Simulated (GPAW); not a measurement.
**C2HFN+ (SMILES Fc1[cH+]n1) at 3 levels**

Aim: a comparison of 3 runs (PBE/real-space grid, optPBE-vdW/real-space grid, PBE/dzp) of C2HFN+. 

The calculation is run with GPAW 26.7.0.

3 further runs of the same task are left out: 1 that didn't finish, 2 set aside as unsound or not needed.

### 1 Starting point

C2HFN+ has 5 atoms, charge +1, and is taken as a singlet. SMILES: `Fc1[cH+]n1`. The coordinates come from a GFN2-xTB relaxation.

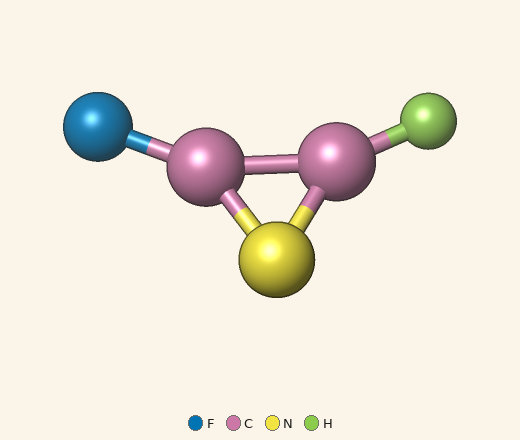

Viewed from a chosen angle; fluorine blue, carbon pink, nitrogen yellow, hydrogen green.

### 2 Energy and one-electron properties at PBE/real-space grid (scalar-relativistic datasets) (run 1)

File mol.xyz:

```xyz
5

F      0.149560    -1.546570     1.034770
C     -0.050600    -0.614570     0.246480
C      0.095300     0.673310    -0.210680
N     -0.656780    -0.204000    -0.874210
H      0.462520     1.691830    -0.196360
```

File sp.py:

```python
from ase.io import read
from gpaw import GPAW

atoms = read("mol.xyz")
atoms.center(vacuum=4.5)

dft = GPAW(mode="fd", h=0.18, xc="PBE", charge=1, maxiter=150, txt="-")
atoms.calc = dft

energy = atoms.get_potential_energy()
print(f"Energy = {energy:.5f} eV")
forces = atoms.get_forces()
print("Forces (eV/Ang)")
for symbol, f in zip(atoms.symbols, forces):
    print(f'{symbol:2} {f[0]:9.4f} {f[1]:9.4f} {f[2]:9.4f}')
homo, lumo = dft.get_homo_lumo()
print(f"HOMO = {homo:.3f} eV")
print(f"LUMO = {lumo:.3f} eV")
print(f"Gap                     {lumo - homo:.3f} eV")
```

Run with:

```bash
python sp.py
```

Standard output:

```text
[...]
Number of symmetries: 1
[...]
  Number of IBZ points: 1
[...]
Spin-components: 1 (collinear spins)
Bands:           16
[...]
  Valence electrons: 21.0
[...]
  Grid points: [56 68 60]
  Charge: 1.0  # |e|
[...]
    cutoffs:
[...]
occupation numbers:
  # Zero width
[...]
xc functional:
  name: PBE with 2 nearest neighbor stencil
[...]
|iter     |     time |      energy | eigst |  dens |
[...]
|iter:   1| 00:00:03 |  -26.127260 | +1.37 |       |
[...]
|iter:  13| 00:00:19 |  -21.893259c| -7.49c| -5.38c|
Converged in 13 steps
[...]
Energy contributions relative to reference atoms: (reference = -6263.548683)
Energy contributions:
  Kinetic:          24.534020
  Coulomb:         -25.796745
  Zero:              0.799973
  External:          0.000000
  Xc:              -21.430507
  Entropy:           0.000000
  Spinorbit:         0.000000
  ----------------------------
  Free energy:     -21.893259
  Extrapolated:    -21.893259
dipole moment: (5.298118, 6.187868, 5.508308)  # |e|*Ang
Fermi level: -12.997
Eigenvalues  # (at kpt = [0.000, 0.000, 0.000])
| band index |      eig [eV] | occ [0-2] |
|------------|---------------|-----------|
|          0 |       -41.107 |     2.000 |
|        ... |               |           |
|          2 |       -24.204 |     2.000 |
|          3 |       -23.683 |     2.000 |
|          4 |       -21.600 |     2.000 |
|          5 |       -21.181 |     2.000 |
|          6 |       -20.168 |     2.000 |
|          7 |       -18.395 |     2.000 |
|          8 |       -18.344 |     2.000 |
|          9 |       -15.088 |     2.000 |
|         10 |       -10.907 |     0.000 |
|         11 |        -9.794 |     0.000 |
[...]
Gap: 4.181 eV
Transition (v -> c):
[...]
Forces (eV/Ang)
F    -0.1362   -0.9115    0.5256
C     0.4829    2.2322   -0.4557
C     0.4974   -1.0103    1.2744
N    -0.8161   -0.7501   -0.8168
H    -0.0107    0.4629   -0.2707
HOMO = -15.088 eV
LUMO = -10.907 eV
Gap                     4.181 eV
```

It took 19 s on 1 thread of Intel Xeon 6975P-C (Granite Rapids), shared host; peak memory 0.64 GiB.

### 3 Energy and one-electron properties at optPBE-vdW/real-space grid (scalar-relativistic datasets) (run 2)

File calc.py:

```python
from ase import Atoms
from gpaw import GPAW

# Set up the molecule
atoms = Atoms('FCCNH',
    positions=[[  0.149560,  -1.546570,   1.034770],
               [ -0.050600,  -0.614570,   0.246480],
               [  0.095300,   0.673310,  -0.210680],
               [ -0.656780,  -0.204000,  -0.874210],
               [  0.462520,   1.691830,  -0.196360]])
atoms.center(vacuum=4.0)

# Calculator
calculator = GPAW(mode='fd',
                  xc={'name': 'optPBE-vdW', 'backend': 'libvdwxc'},
                  h=0.22,
                  maxiter=100,
                  charge=1,
                  txt='gs.txt')
atoms.calc = calculator

energy = atoms.get_potential_energy()
print(f'Energy: {energy:.5f} eV')
forces = atoms.get_forces()
print('Forces (eV/Ang)')
for symbol, f in zip(atoms.symbols, forces):
    print(f'{symbol:2} {f[0]:9.4f} {f[1]:9.4f} {f[2]:9.4f}')
homo, lumo = calculator.get_homo_lumo()
print(f'HOMO = {homo:.3f} eV')
print(f'LUMO                    {lumo:.3f} eV')
print(f'Gap: {lumo - homo:.3f} eV')
```

Run with:

```bash
python calc.py > calc.log
```

Standard output:

```text
Energy: -35.09807 eV
Forces (eV/Ang)
F    -1.4824   -0.9891   -1.6618
C     0.1879    2.3913   -0.3708
C     0.7654   -0.8016    1.4538
N    -0.7905   -0.3204   -0.3400
H    -0.0816    0.3320   -0.3251
HOMO = -15.280 eV
LUMO                    -11.051 eV
Gap: 4.228 eV
```

gs.txt, shortened:

```text
[...]
Converged in 14 steps
[...]
dipole moment: (4.802294, 5.696752, 5.008568)  # |e|*Ang
Fermi level: -13.165
Eigenvalues  # (at kpt = [0.000, 0.000, 0.000])
| band index |      eig [eV] | occ [0-2] |
|------------|---------------|-----------|
|          0 |       -41.063 |     2.000 |
|        ... |               |           |
|          2 |       -24.256 |     2.000 |
|          3 |       -23.800 |     2.000 |
|          4 |       -21.740 |     2.000 |
[... 10 lines of this table left out ...]
|         15 |        -3.847 |     0.000 |
Gap: 4.228 eV
Transition (v -> c):
[...]
Forces  # eV/Ang
|        x |        y |        z |
|----------|----------|----------|
| -1.48240 | -0.98906 | -1.66183 |  # F    0
|  0.18789 |  2.39126 | -0.37079 |  # C    1
|  0.76537 | -0.80163 |  1.45383 |  # C    2
| -0.79055 | -0.32038 | -0.34004 |  # N    3
| -0.08161 |  0.33203 | -0.32510 |  # H    4
Force computation time: 0.017  # s
[...]
  Total:  17.453  # ━━━━━━━━━━━━━━━━━━━━━━━━━━━━━━━━━━━━━━━━━━━━━━━━━━━━━━━━━
  Init:    1.494  # ━━━━━
  SCF:    15.083  # ━━━━━━━━━━━━━━━━━━━━━━━━━━━━━━━━━━━━━━━━━━━━━━━━━╸
  Forces:  0.017  #
Max RSS: 462.855  # MiB
```

Wall time 17 s (1 thread of Intel Xeon 6975P-C (Granite Rapids), shared host); peak memory 0.45 GiB.

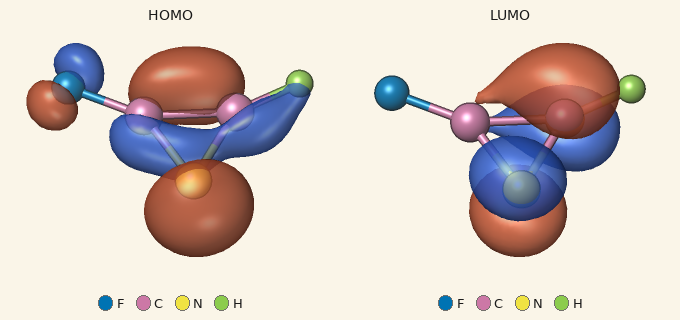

Frontier orbitals of this run, surfaces at ±0.2 Å^-3/2.

### 4 Energy and one-electron properties at PBE/dzp (scalar-relativistic datasets) (run 3)

File molecule.xyz:

```xyz
5

F      0.149560    -1.546570     1.034770
C     -0.050600    -0.614570     0.246480
C      0.095300     0.673310    -0.210680
N     -0.656780    -0.204000    -0.874210
H      0.462520     1.691830    -0.196360
```

File calc.py:

```python
from ase.io import read
from gpaw import GPAW

# Geometry
atoms = read("molecule.xyz")
atoms.center(vacuum=4.5)

# GPAW settings
calculator = GPAW(mode="lcao",
                  basis="dzp",
                  h=0.18,
                  xc="PBE",
                  charge=1,
                  maxiter=150,
                  txt="-")
atoms.calc = calculator

energy = atoms.get_potential_energy()
print(f"Energy                  {energy:.5f} eV")
forces = atoms.get_forces()
print("Forces (eV/Ang)")
for symbol, f in zip(atoms.symbols, forces):
    print(f'{symbol:2} {f[0]:9.4f} {f[1]:9.4f} {f[2]:9.4f}')
homo, lumo = calculator.get_homo_lumo()
print(f"HOMO: {homo:.3f} eV")
print(f"LUMO                    {lumo:.3f} eV")
print(f"Gap: {lumo - homo:.3f} eV")
```

Run with:

```bash
python calc.py
```

Standard output:

```text
[...]
Number of symmetries: 1
[...]
  Number of IBZ points: 1
[...]
basis functions: 57
Spin-components: 1 (collinear spins)
Bands:           16
[...]
  Valence electrons: 21.0
[...]
  Grid points: [56 68 60]
  Charge: 1.0  # |e|
[...]
    cutoffs:
[...]
occupation numbers:
  # Zero width
[...]
xc functional:
  name: PBE with 2 nearest neighbor stencil
[...]
|iter     |     time |      energy | eigst |  dens |
[...]
|iter:   1| 00:00:05 |  -21.801974 |      c|       |
[...]
|iter:   9| 00:00:09 |  -19.783455c|      c| -4.20c|
Converged in 9 steps
[...]
Energy contributions relative to reference atoms: (reference = -6263.548683)
Energy contributions:
  Kinetic:          14.168719
  Coulomb:         -13.931956
  Zero:              0.618305
  External:          0.000000
  Xc:              -20.638523
  Entropy:           0.000000
  Spinorbit:         0.000000
  ----------------------------
  Free energy:     -19.783455
  Extrapolated:    -19.783455
dipole moment: (5.289577, 6.144435, 5.519054)  # |e|*Ang
Fermi level: -12.912
Eigenvalues  # (at kpt = [0.000, 0.000, 0.000])
| band index |      eig [eV] | occ [0-2] |
|------------|---------------|-----------|
|          0 |       -41.132 |     2.000 |
|        ... |               |           |
|          2 |       -24.188 |     2.000 |
|          3 |       -23.701 |     2.000 |
|          4 |       -21.556 |     2.000 |
|          5 |       -21.120 |     2.000 |
|          6 |       -20.111 |     2.000 |
|          7 |       -18.318 |     2.000 |
|          8 |       -18.282 |     2.000 |
|          9 |       -15.007 |     2.000 |
|         10 |       -10.817 |     0.000 |
|         11 |        -9.775 |     0.000 |
[...]
Gap: 4.190 eV
Transition (v -> c):
[...]
Forces (eV/Ang)
F     0.0865   -1.5765    1.0176
C     0.6745    1.5734    0.1777
C     0.9409   -0.0309    1.4234
N    -1.9279   -1.0870   -2.2433
H     0.2625    1.1787   -0.2409
HOMO: -15.007 eV
LUMO                    -10.817 eV
Gap: 4.190 eV
```

Run time: 9.6 s. Hardware: 1 thread of Intel Xeon 6975P-C (Granite Rapids), shared host; peak memory 0.63 GiB.

### 5 Overview of the runs

| run | level | grid spacing | vacuum round the molecule | energy (Eh) | HOMO energy (eV) | LUMO energy (eV) | HOMO–LUMO gap (eV) | wall time |
| --- | --- | --- | --- | --- | --- | --- | --- | --- |
| 1 | PBE/real-space grid (scalar-relativistic datasets) | 0.18 | 4.5 | -230.985731 | -15.09 | -10.91 | 4.18 | 19 s |
| 2 | optPBE-vdW/real-space grid (scalar-relativistic datasets) | 0.22 | 4 | -231.470999 | -15.28 | -11.05 | 4.23 | 17 s |
| 3 | PBE/dzp (scalar-relativistic datasets) | 0.18 | 4.5 | -230.908197 | -15.01 | -10.82 | 4.19 | 9.6 s |

### 6 Outcome

```
                                                     quantity        value
run 3: energy as printed (from the program's reference atoms)  -19.7835 eV
                                           run 3: HOMO energy    -15.01 eV
                                           run 3: LUMO energy    -10.82 eV
                                         run 3: HOMO–LUMO gap      4.19 eV
                              run 3: largest force on an atom   3.151 eV/Å
```

What this shows: The HOMO–LUMO gap runs from 4.18 eV (PBE/real-space grid) to 4.23 eV (optPBE-vdW/real-space grid). Totals of different functionals can't be ranked against each other. All runs together took 45 s, the longest 19 s.
